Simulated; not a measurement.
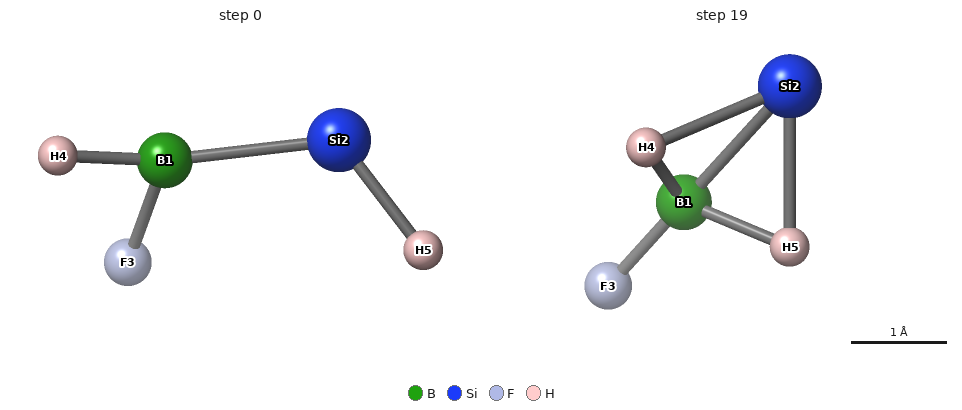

The structure of BSiH₂F before (left) and after (right) a relaxation, at one scale.

A ball-and-stick model, seen at a tilt.

The calculation used RKS PBE-D4/def2-SVP. (force threshold 0.03 eV/Å; at most 250 steps)

Question: Summarise the run.

Answer: The largest moves after the best rigid fit, 1.21 Å, are those of H4 and H5. By element the largest moves are H 1.21 Å, B 0.76 Å, Si 0.71 Å, F 0.30 Å. Some distances before and after: B1–H5 2.899 → 1.421 Å, Si2–H4 2.976 → 1.692 Å, B1–H4 1.181 → 1.421 Å, Si2–H5 1.477 → 1.692 Å. Among the angles between lasting bonds that change: Si2–B1–H4 157.8° → 60.5°, B1–Si2–H5 120.9° → 47.0°, Si2–B1–F3 112.7° → 179.3°. The energy falls by 54.7 kcal/mol in 19 geometry steps. The largest force component goes from 4.7 to 0.016 eV/Å. Cost: 5.5 s on 2 threads of AMD EPYC 9R45 96-Core, on a shared host.
